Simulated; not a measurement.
# Be4P2O (built on the sites of a database entry of Ca4Sb2O): following an unstable mode, part 3 of 3

Wanted: the energy along a soft mode of Be4P2O (built on the sites of a database entry of Ca4Sb2O) and the structure at the end.

DFT PBEsol, scalar-relativistic, plane waves, PAW.

So far. Step 5 (Energy along the mode, all amplitudes (two of the runs …): The lowest of the steps tried is at 0.32 Å, 35.3 meV/atom below the parent; the bottom of the well need not coincide with a step. Step 7 (The new phase in its own primitive cell): The largest force component left is 0.89 meV/Å and the pressure is 0.000 GPa, within the tolerances set. The cell now holds 10.67 Å³/atom. The relaxed cell has a, b, c = 3.418, 9.817, 4.453 Å (conventional setting).

The structure was built from a prototype and need not be the compound's stable phase.

### Step 8. Modes of the new phase, k-mesh 14×14×14

A relaxed structure may still be a saddle point, so its zone-centre modes are computed. No field response is asked, since the mesh shows no gap.

Input file input.yaml:

```yaml
crystal:
  lattice:
    - [-1.7091292886, 4.9082954958, 2.2264397373]
    - [1.7091292886, -4.9082954958, 2.2264397373]
    - [1.7091292886, 4.9082954958, -2.2264397373]
  atoms:
    - { symbol: Be, position: [0.061259576, 0.561259576, 0.5] }
    - { symbol: Be, position: [0.3379334275, 0.3379334275, 0.0] }
    - { symbol: Be, position: [0.5217334736, 0.1669609532, 0.3547725204] }
    - { symbol: Be, position: [0.8121884328, 0.1669609532, 0.6452274796] }
    - { symbol: P, position: [0.1315090545, 0.9758672557, 0.1556417989] }
    - { symbol: P, position: [0.8202254568, 0.9758672557, 0.8443582011] }
    - { symbol: O, position: [0.45220731, 0.95220731, 0.5] }
kpoints:
  mp_grid: { grid: [14, 14, 14] }
hamiltonian:
  xc: pbesol
scf:
  occupations: { method: methfessel_paxton, width: 0.2 }
output:
  eigenvalues: true
phonons:
  method: dfpt
```

Started as:

```
$ dft run input.yaml --threads 8 --pin off --max-ram 14336MiB --backend cpu --events-out ev --progress --plain --runs-dir out
```

Numbers of over 12 decimals in the logs are rounded to 6 here.

Log:

```text
[...]
Crystal: 7 atoms, lattice volume = 74.710 Å³
Basis set: ecut = 420 eV, 1463 PW (Γ), exchange–correlation on 80×80×80 points (8 copies of the dense FFT grid, shifted against one another)
Bands: 19, of which v1, the nominal top of the filled ones, is band 12 counted from 1 (11 counted from 0)
Symmetry: 4 space group operations
k-points: 744 of 2744 (irreducible under 2 space group operations, time reversal used)
[...]
SCF iter   1: F=—  HF=-2404.892007 eV  |F-HF|=—  |Δ(HF+E_count)|=         —  Δρ=5.96e-3  dr2=3.06e-2  ethr=1.77e-3  ⟨swp⟩=6.4  Hψ=84090  notcnv=0
[...]
SCF iter  10: F=-2404.882231 eV  HF=-2404.882231 eV  |F-HF|=0.00e0  |Δ(HF+E_count)|=  1.46e-11  S|Δr|=    0.00e0  Δρ=3.24e-8  dr2=1.47e-12  ethr=1.00e-12  ⟨swp⟩=10.5  Hψ=76542  notcnv=0
SCF 1 converged in 10 iterations: F = -2404.882231 eV  dr2 = 1.47e-12
[...]
SCF converged after 10 iterations
[...]
Free energy (F): -2404.882231 eV
[...]
Internal energy: -2404.882426 eV  (E = F + TS)
E sigma→0 (E₀):  -2404.882279 eV
Entropy (-TS):   0.000196 eV (0.028 meV/atom)
Fermi energy:    8.409164 eV
[...]
--- Band table (eV; the first three rows and the last of 744) ---
  k-point 0: bands = [... 8 lower, 6.5384, 6.5759, 6.9580, 6.9807, 9.3394, 10.0532, 11.6403, 12.0797, ... 3 higher]
  k-point 1: bands = [... 8 lower, 6.0810, 6.2827, 6.8236, 6.9952, 9.4516, 10.5675, 11.9272, 12.2316, ... 3 higher]
  k-point 2: bands = [... 8 lower, 5.1992, 5.6208, 6.5318, 6.9548, 9.7559, 11.5628, 12.2115, 12.8434, ... 3 higher]
  k-point 743: bands = [... 8 lower, 5.2870, 6.0070, 6.8123, 8.2308, 8.5344, 10.4777, 11.1835, 11.3528, ... 3 higher]
[...]
ASR residual: 1.899e-5 → 0.000e0 eV/Å²; symmetrization residual: 1.472e-6 eV/Å²
  ASR residual per site (eV/Å²): 6.90e-6 1.37e-5 1.90e-5 1.90e-5 4.18e-6 4.18e-6 4.07e-6
[...]
```

Run time: 5.7 min. Hardware: 8 threads of Intel Xeon Platinum 8259CL at 2.50GHz (Skylake/Cascade Lake), shared host; peak memory 4 GiB; 38 min of CPU time.

Numbers from this step:

| Property | Result |
| --- | --- |
| sum-rule residual before enforcement | 1.90e-5 eV/Å² |
| point group | mm2 |
| highest optical mode at the zone centre (no LO-TO term) | 663.7 cm⁻¹ |
| lowest optical zone-centre mode | 210.6 cm⁻¹ |

Patterns of degenerate modes are one choice out of their space. The modes at Γ (shares of kinetic energy by element, %):

```csv
mode,frequency (cm⁻¹),symmetry,Be %,P %,O %
1,0.0,acoustic,32,54,14
2,0.0,acoustic,32,54,14
3,0.0,acoustic,32,54,14
4,210.6,A2,21,79,0
5,230.2,B2,86,13,1
6,240.6,B1,87,4,9
7,287.4,B2,22,78,0
8,347.7,B1,5,19,76
9,351.9,A1,28,69,2
10,396.2,A1,33,55,12
11,422.2,B2,15,33,51
12,489.4,B2,89,9,2
13,490.9,A2,79,21,0
14,511.3,A1,51,4,45
15,517.8,B1,78,21,1
16,539.8,A1,74,9,17
17,570.7,A1,91,0,9
18,579.8,B2,72,2,26
19,597.9,B1,99,1,0
20,640.3,B2,83,10,7
21,663.7,A1,90,9,1
```

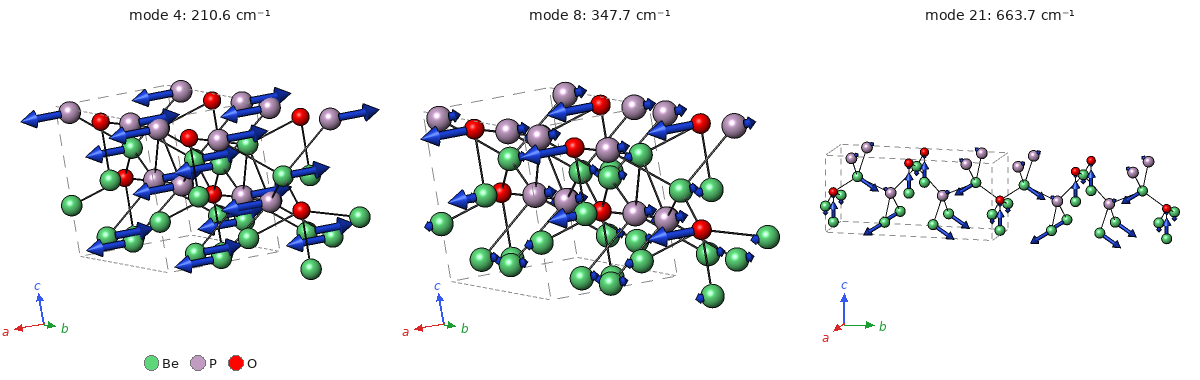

Displacement patterns of modes 4, 8 and 21 at Γ; arrows are exaggerated. 1×2×1 conventional cells are drawn. Some periodic images of atoms are drawn too.

Before it was imposed, the acoustic sum rule was missed by 1.9e-5 eV/Å². Small misses are needed for a sound result but don't prove that mesh and cutoff are converged. The lowest optical mode is real, 211 cm⁻¹.

### Step 9. Summary of results

```json
{
  "unstable mode of the parent": "q = (0, 0, 0), 338i cm⁻¹",
  "depth at the lowest point sampled": "35.3 meV/atom",
  "largest atomic shift at that point": "0.32 Å",
  "space group reached (within 0.01 Å)": "Imm2",
  "energy gained over the parent (first relaxation, on the mesh of the frozen mode)": "191 meV/atom",
  "volume per atom, phase reached": "10.7 Å³",
  "lowest optical zone-centre mode, phase reached": "211 cm⁻¹",
  "highest optical mode at the zone centre (no LO-TO term), phase reached": "664 cm⁻¹"
}
```

What this shows: Along this mode the structure falls into Imm2, 191 meV/atom below the parent. At the parent's cell the well is 35.32 meV/atom deep on the steps tried, with its lowest point at a shift of 0.32 Å. Relaxing atoms and cell changes the gain by +155.77 meV/atom against the lowest step (energies at zero smearing). Most of the total comes from this relaxation. The new phase has no imaginary mode at the zone centre of its cell; other wavevectors were not checked. Of the 3 patterns followed to their end from this parent, this one reaches the lowest energy. Each path keeps the symmetry of its pattern, so a lower phase may lie along a pattern not tried. With no gap, or one that is small against the smearing, the frequencies hang on the k mesh and the smearing, most of all near Kohn anomalies. The starting cell was built on a prototype and not taken from a measurement, so the phase need not exist.

[Logs are printed without paths, hosts, clocks, repeated set-up lines and the standing remarks that a program may print on its own settings, such as how far it seeks lower states.]

[Hosts, paths, dates, database ids (printed as entryN), source tags and the programs' standing remarks are cut or masked in the printed files.]
